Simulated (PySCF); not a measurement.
## Single-point calculation, with input and output: Si3N2H9 (charge −1)

System: Si3N2H9, charge −1.
Method: SVWN-RPA/pc-0, RKS (PySCF 2.14.0).

The geometry comes from this level: GFN2-xTB.

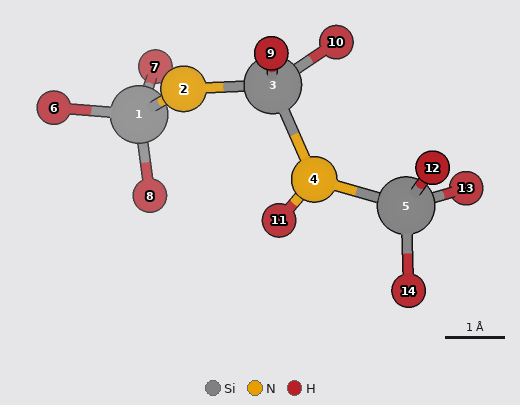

*The structure as given in the input (ball-and-stick view, seen at a tilt; atoms are numbered from 1 in the order of the input).*

Bond lengths as drawn: H–N 1.01 Å, H–Si 1.47 to 1.50 Å and N–Si 1.66 to 1.79 Å.

### The input (run.py)
```python
from pyscf import gto, dft
from pyscf import df

mol = gto.M(
    atom='input.xyz',
    max_memory=1860,
    charge=-1,
    verbose=3,
    basis='pc-0',
)

mf = dft.RKS(mol, xc='lda,vwn_rpa')
mf = mf.density_fit(auxbasis=df.aug_etb(mol, beta=2.0))
mf.kernel()

e_tot = mf.e_tot
print('Final energy', e_tot)
mf.analyze()
```

### File input.xyz
```
14

Si    -1.502510     2.248970     0.964710
N     -0.214440     1.258810     1.350070
Si     0.906850     0.305640     0.581160
N      0.154030    -1.107790    -0.217570
Si     0.813320    -2.226360    -1.295110
H     -2.126910     2.710920     2.233680
H     -1.198380     3.501780     0.204630
H     -2.646000     1.675270     0.179390
H      1.830170    -0.306870     1.569040
H      1.782790     0.847080    -0.501510
H     -0.849140    -1.058540    -0.157010
H      2.024940    -2.848580    -0.733120
H      1.206180    -1.709710    -2.629990
H     -0.180890    -3.290610    -1.548390
```

Launch command:
```bash
OMP_NUM_THREADS=1 python run.py
```

### What the program printed
```
converged SCF energy = -979.606368982183
Final energy -979.6063689821829
**** MO energy ****
MO #1   energy= -64.978711640275   occ= 2
MO #2   energy= -64.9426199309219  occ= 2
MO #3   energy= -64.9280453677782  occ= 2
MO #4   energy= -13.7162431391953  occ= 2
MO #5   energy= -13.6422914534767  occ= 2
MO #6   energy= -4.9305961718155   occ= 2
MO #7   energy= -4.88792941892323  occ= 2
MO #8   energy= -4.87788160130414  occ= 2
MO #9   energy= -3.36582778862743  occ= 2
MO #10  energy= -3.36520595173253  occ= 2
MO #11  energy= -3.36449887026787  occ= 2
MO #12  energy= -3.32367963241055  occ= 2
MO #13  energy= -3.32279546516047  occ= 2
MO #14  energy= -3.32244032015583  occ= 2
MO #15  energy= -3.31267268969167  occ= 2
MO #16  energy= -3.31263073492508  occ= 2
MO #17  energy= -3.31247505074036  occ= 2
MO #18  energy= -0.623232019141135 occ= 2
MO #19  energy= -0.523477940316354 occ= 2
MO #20  energy= -0.390206843157337 occ= 2
MO #21  energy= -0.349656632623858 occ= 2
MO #22  energy= -0.310203157844179 occ= 2
MO #23  energy= -0.261764644391818 occ= 2
MO #24  energy= -0.22185955744312  occ= 2
MO #25  energy= -0.21717128024721  occ= 2
MO #26  energy= -0.185810141363833 occ= 2
MO #27  energy= -0.176106968053855 occ= 2
MO #28  energy= -0.173575250559324 occ= 2
MO #29  energy= -0.159539161172061 occ= 2
MO #30  energy= -0.143605742020094 occ= 2
MO #31  energy= -0.0657083157043765 occ= 2
MO #32  energy= -0.0184563302316261 occ= 2
MO #33  energy= -0.0130972599301811 occ= 2
MO #34  energy= 0.142132031669076  occ= 0
MO #35  energy= 0.156593494252916  occ= 0
MO #36  energy= 0.171732061218767  occ= 0
MO #37  energy= 0.183610678662617  occ= 0
MO #38  energy= 0.195194211026081  occ= 0
MO #39  energy= 0.197328812283643  occ= 0
MO #40  energy= 0.209105487070763  occ= 0
MO #41  energy= 0.220513487693536  occ= 0
MO #42  energy= 0.24786248226885   occ= 0
MO #43  energy= 0.260563260922738  occ= 0
MO #44  energy= 0.262094126891053  occ= 0
MO #45  energy= 0.268798176926084  occ= 0
MO #46  energy= 0.310973067277353  occ= 0
MO #47  energy= 0.606068740916274  occ= 0
MO #48  energy= 0.607629973917562  occ= 0
MO #49  energy= 0.626899943014521  occ= 0
MO #50  energy= 0.658110143628407  occ= 0
MO #51  energy= 0.671067156279338  occ= 0
MO #52  energy= 0.685529025208593  occ= 0
MO #53  energy= 0.705138419031009  occ= 0
MO #54  energy= 0.725544761696393  occ= 0
MO #55  energy= 0.766420592470521  occ= 0
MO #56  energy= 0.803534451118194  occ= 0
MO #57  energy= 0.845503288777109  occ= 0
MO #58  energy= 0.853719962918271  occ= 0
MO #59  energy= 0.862534034524132  occ= 0
MO #60  energy= 0.889787302573973  occ= 0
MO #61  energy= 0.898356775165548  occ= 0
MO #62  energy= 0.92105265421398   occ= 0
MO #63  energy= 0.933415581497422  occ= 0
MO #64  energy= 0.95068215344541   occ= 0
MO #65  energy= 1.23523818316558   occ= 0
MO #66  energy= 1.3142240308587    occ= 0
MO #67  energy= 1.3820932563631    occ= 0
MO #68  energy= 1.40093259479747   occ= 0
MO #69  energy= 1.47877138779428   occ= 0
MO #70  energy= 1.63601477634013   occ= 0
MO #71  energy= 24.593241957805    occ= 0
MO #72  energy= 24.6970433334728   occ= 0
MO #73  energy= 24.982537438841    occ= 0
MO #74  energy= 51.9460955174542   occ= 0
MO #75  energy= 52.0426522904613   occ= 0
 ** Mulliken atomic charges  **
charge of    0Si =      0.27283
charge of    1N =     -0.76436
charge of    2Si =      0.51843
charge of    3N =     -0.69472
charge of    4Si =      0.31661
charge of    5H =     -0.10661
charge of    6H =     -0.13179
charge of    7H =     -0.13886
charge of    8H =     -0.12417
charge of    9H =     -0.15328
charge of   10H =      0.22946
charge of   11H =     -0.06712
charge of   12H =     -0.09467
charge of   13H =     -0.06175

WARN: System has nonzero charge -1; the dipole moment is origin-dependent.
Location of origin: [0. 0. 0.]

Dipole moment(X, Y, Z, Debye):  0.10629, -4.11319, -3.61856
```

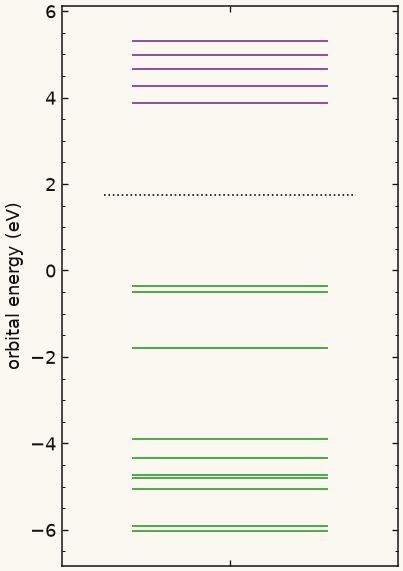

*Orbital energies near the frontier; the dotted line parts filled from empty levels, and levels within 0.02 eV of each other stand side by side.*

Highest filled −0.36 eV, lowest empty 3.87 eV, 4.23 eV apart.

### Summary

| quantity | value |
| --- | --- |
| outcome | converged |
| total energy | −979.606369 hartree |
| basis functions | 75 |
| HOMO | −0.36 eV |
| LUMO | 3.87 eV |
| hardware | 1 thread of Intel Xeon @ 2.50GHz (Skylake/Cascade Lake), 189 GiB of memory available, shared host |
| wall time | 34 s |
| peak memory | 0.21 GiB |
